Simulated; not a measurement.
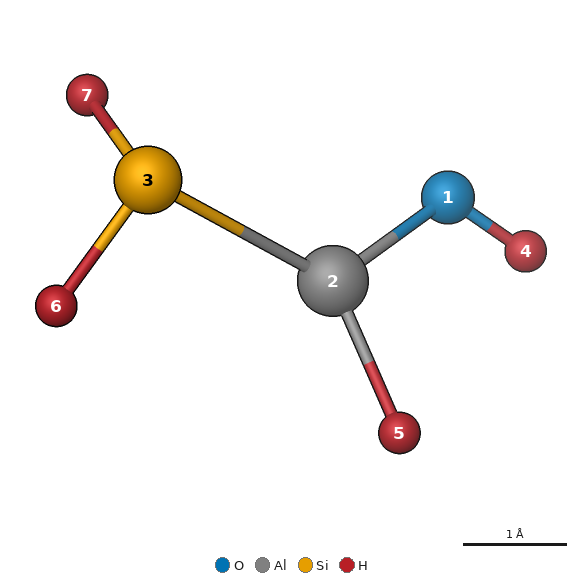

State: charge −1, singlet. The geometry was computed by an optimisation with PBE0-D4/def2-TZVPD. No frequency run is at hand to confirm it as a minimum.

List the bonds and their lengths.

| bond | length (Å) |
| --- | --- |
| O1–Al2 | 1.754 |
| O1–H4 | 0.957 |
| Al2–Si3 | 2.396 |
| Al2–H5 | 1.645 |
| Si3–H6 | 1.533 |
| Si3–H7 | 1.529 |

The PBE0-D4/def2-TZVPD relaxation behind this (7 atoms in its input) took 54 s (wall time) on 2 threads of Arm Neoverse V2. The host was shared with other jobs. The program was a development build.
